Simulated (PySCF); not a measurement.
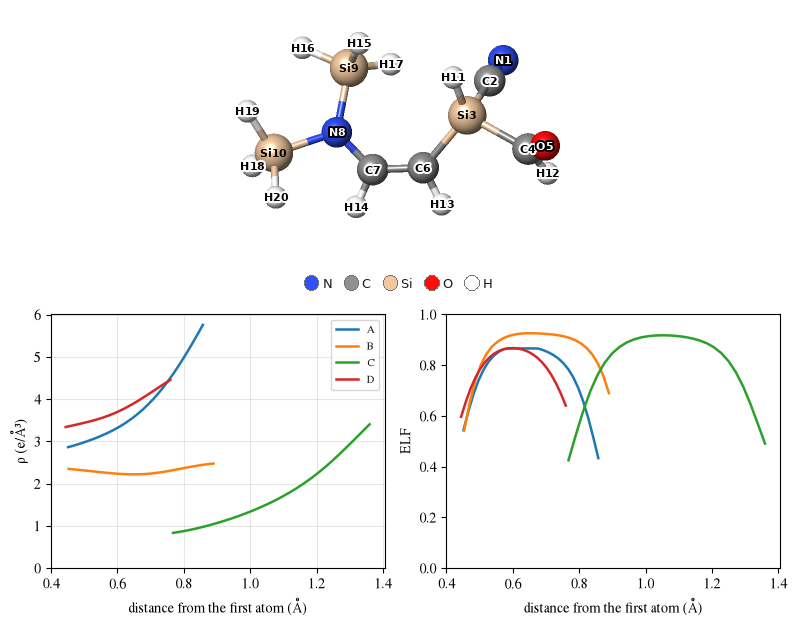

Figure 1: C$_{4}$H$_{10}$N$_{2}$OSi$_{3}$. Total electron density and electron localisation function along straight lines between neighbouring atoms. The curves leave out the atomic cores. The structure is drawn too.

Geometry: GFN2-xTB.

These are results of PBE0/pcSseg-1, SCF density, gas phase, non-relativistic in PySCF 2.14.0, not measurements.

```yaml
atoms:
  - { symbol: N, position_ang: [3.0116, 2.2288, 1.0462] }
  - { symbol: C, position_ang: [2.6034, 1.2387, 0.6372] }
  - { symbol: Si, position_ang: [1.9202, -0.3595, -0.0687] }
  - { symbol: C, position_ang: [3.3950, -0.9847, -1.1361] }
  - { symbol: O, position_ang: [3.8821, -2.0807, -1.0362] }
  - { symbol: C, position_ang: [0.5608, -0.0303, -1.2996] }
  - { symbol: C, position_ang: [-0.7702, 0.0848, -1.1654] }
  - { symbol: N, position_ang: [-1.5676, 0.0845, -0.0511] }
  - { symbol: Si, position_ang: [-1.0098, 0.4919, 1.5618] }
  - { symbol: Si, position_ang: [-3.2824, -0.2119, -0.3317] }
  - { symbol: H, position_ang: [1.7191, -1.2839, 1.0459] }
  - { symbol: H, position_ang: [3.7984, -0.2844, -1.9016] }
  - { symbol: H, position_ang: [0.9023, 0.0097, -2.3294] }
  - { symbol: H, position_ang: [-1.3442, 0.1787, -2.0840] }
  - { symbol: H, position_ang: [-0.6267, -0.7350, 2.2611] }
  - { symbol: H, position_ang: [-2.1626, 1.1047, 2.2196] }
  - { symbol: H, position_ang: [0.0768, 1.4509, 1.4292] }
  - { symbol: H, position_ang: [-3.9256, 1.0559, -0.6831] }
  - { symbol: H, position_ang: [-3.8045, -0.7775, 0.9049] }
  - { symbol: H, position_ang: [-3.3812, -1.1699, -1.4316] }
```

### Which curve belongs to which contact (C–C, C–N, C–O and Si–N)? The first atom named is at distance zero.

Curve A: C–O (1.20 Å): the density is about 3.3 e/Å³ at the midpoint; the ELF peaks at about 0.85 between the atoms (a short, multiple covalent bond). Curve B: C–C (1.34 Å): ρ is about 2.2 e/Å³ halfway; the ELF peaks at about 0.95 between the atoms: a short, multiple covalent bond. Curve C: Si–N (1.75 Å): ρ is about 1 e/Å³ halfway; the ELF peaks at about 0.90 between the atoms; a shared but strongly polarised pair. Curve D: C–N (1.15 Å): ρ is about 3.6 e/Å³ halfway; the ELF peaks at about 0.85 between the atoms: a multiple bond.

Run time: the PBE0/pcSseg-1 NMR shielding run behind this (20 atoms in its input) took 3.5 min on one thread of Intel Xeon at 2.5 GHz, with a peak memory of 1.1 GiB. The host was shared with other jobs.
